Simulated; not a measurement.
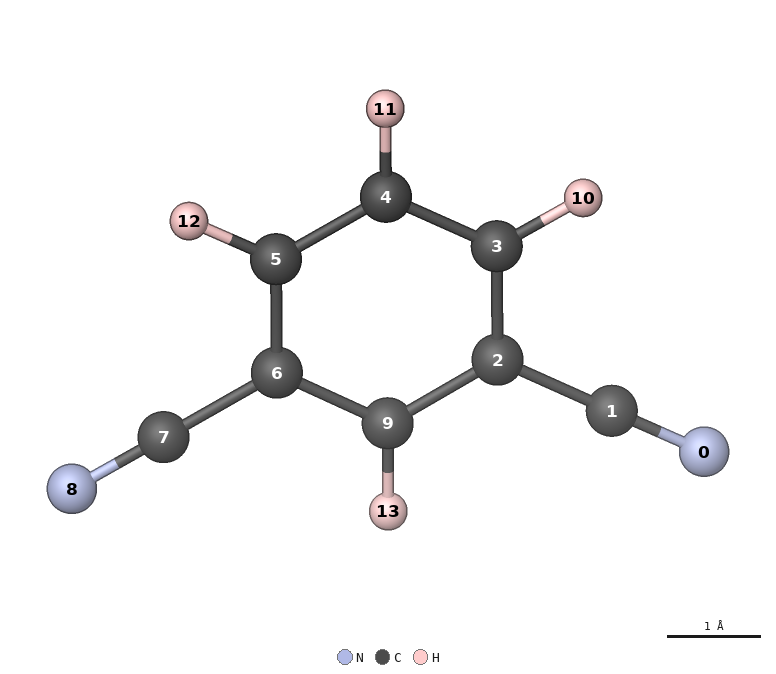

The structure as it stands in the input. Atoms are numbered from 0, in the order of the input.

Input:

```yaml
crystal:
  periodic: [false, false, false]
  atoms:
    - {symbol: N, position_ang: [0.979439, -3.508105, -1.154948]}
    - {symbol: C, position_ang: [0.644066, -2.444359, -0.870403]}
    - {symbol: C, position_ang: [0.224836, -1.124968, -0.523103]}
    - {symbol: C, position_ang: [-0.612391, -0.413073, -1.382390]}
    - {symbol: C, position_ang: [-1.017972, 0.866096, -1.044407]}
    - {symbol: C, position_ang: [-0.597252, 1.442188, 0.141388]}
    - {symbol: C, position_ang: [0.239962, 0.729457, 0.999995]}
    - {symbol: C, position_ang: [0.674707, 1.322402, 2.223341]}
    - {symbol: N, position_ang: [1.022574, 1.804993, 3.208781]}
    - {symbol: C, position_ang: [0.654345, -0.556760, 0.671357]}
    - {symbol: H, position_ang: [-0.937646, -0.870129, -2.308444]}
    - {symbol: H, position_ang: [-1.667816, 1.419042, -1.711164]}
    - {symbol: H, position_ang: [-0.910616, 2.442518, 0.412337]}
    - {symbol: H, position_ang: [1.303756, -1.109302, 1.337639]}
basis:
  gaussian: {orbitals: def2-SVP}
hamiltonian: {xc: {name: revPBE}}
md: {timestep: 1 fs, n_steps: 50, ensemble: nvt_nose_hoover, temperature: 700, initial_velocities: maxwell_boltzmann, seed: 210}
```

Command:

```sh
dft run in.yaml --threads 2 --pin off --events-out ev --progress --plain --max-ram 32768MiB --backend cpu
```

Output (its end):

```
mean field -11328.13631360 eV, -416.3013310382 hartree, gradient 1.9e-5 eV, S^2 0.000000; 1 other end points of the search recorded, 0 dependent functions left out
the calculation of the forces begins
reference -11328.13635596 eV, -416.3013325948 hartree; 33, 33 occupied and 127, 127 virtual orbitals, 1840 factors
md step    50: t =    50.00 fs  T =   412.4 K  F+E_penalty+E_count = -11328.13631360 eV  E_kin = 0.639734 eV  conserved = -11327.56377410 eV  (37 SCF iters)
Total energy: -11328.13635596 eV, -416.3013325948 hartree
Atom 0 at     0.907076    -3.563632    -1.104367 Å, force    -0.467398     3.170512    -0.096680 eV/Å
Atom 1 at     0.652640    -2.387041    -0.985341 Å, force     0.871253    -4.806713     0.415758 eV/Å
Atom 2 at     0.215464    -1.107885    -0.571246 Å, force     1.770937    -1.062537     0.955357 eV/Å
Atom 3 at    -0.632484    -0.470644    -1.445811 Å, force    -0.371407     2.241699     0.875536 eV/Å
Atom 4 at    -1.000968     0.826991    -1.042530 Å, force     0.020299     0.474668     0.855063 eV/Å
Atom 5 at    -0.657053     1.421452     0.211069 Å, force     1.103645    -1.934605    -1.767305 eV/Å
Atom 6 at     0.275802     0.715072     1.020916 Å, force     0.141418     0.699891     0.586070 eV/Å
Atom 7 at     0.743864     1.369681     2.236026 Å, force    -0.336263     0.038404     1.191029 eV/Å
Atom 8 at     0.955597     1.875147     3.291571 Å, force     0.017835    -0.484210    -1.317612 eV/Å
Atom 9 at     0.753567    -0.559649     0.636877 Å, force    -0.412966    -0.474442     1.273567 eV/Å
Atom 10 at    -0.905002    -0.949655    -2.370110 Å, force    -0.325599    -0.081586    -0.738305 eV/Å
Atom 11 at    -1.474947     1.497627    -1.720917 Å, force    -1.070148     0.545836    -0.943279 eV/Å
Atom 12 at    -0.912822     2.445533     0.384394 Å, force    -0.380806     0.926286     0.432909 eV/Å
Atom 13 at     1.342161    -1.159653     1.440377 Å, force    -0.560801     0.746799    -1.722107 eV/Å
Dipole moment:    -0.427291     0.442710    -0.549299 e Å
```

Self-consistency was reached.

The run behind this (14 atoms in its input) took 2.4 min on 2 threads of AMD EPYC 7R13. The host was shared, and the program was a development build.
